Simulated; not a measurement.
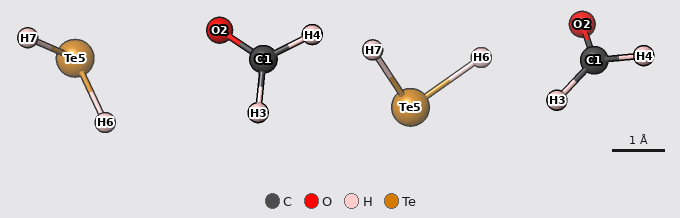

Two geometries of CH₄OTe (coarse preliminary run), drawn at one scale. One is the start of a relaxation, the other its converged end. The picture is a ball-and-stick view, seen at a tilt.

Computed with RKS PBE-D4/def2-SVP. Settings: force threshold 0.03 eV/Å; at most 250 steps.

Which of the two is the end point?

The right one is the relaxed one. After 24 accepted moves (27 points after the start) the energy has fallen by 31.9 kJ/mol. The largest force component goes from 1.1 to 0.0077 eV/Å. The line search rejected the trial steps at points 11, 16, 23 of the run. The forces were under the threshold at step 24, but the run went on from there. The largest move after the best rigid fit is that of H6, 1.51 Å. Largest moves by element: H 1.51 Å, Te 1.10 Å, O 0.64 Å, C 0.20 Å. Some distances before and after: Te5–H6 1.642 → 1.690 Å, Te5–H7 1.640 → 1.680 Å, C1–H3 1.103 → 1.129 Å, C1–O2 1.192 → 1.212 Å. Bond angles that change, for instance: H6–Te5–H7 87.9° → 90.0°. The run took 18 s on 4 threads of Arm Neoverse V1 (shared host).

Limits of the set-up: the start holds two separate molecules, 2.9 Å apart at their closest, whose relative position is a soft coordinate.
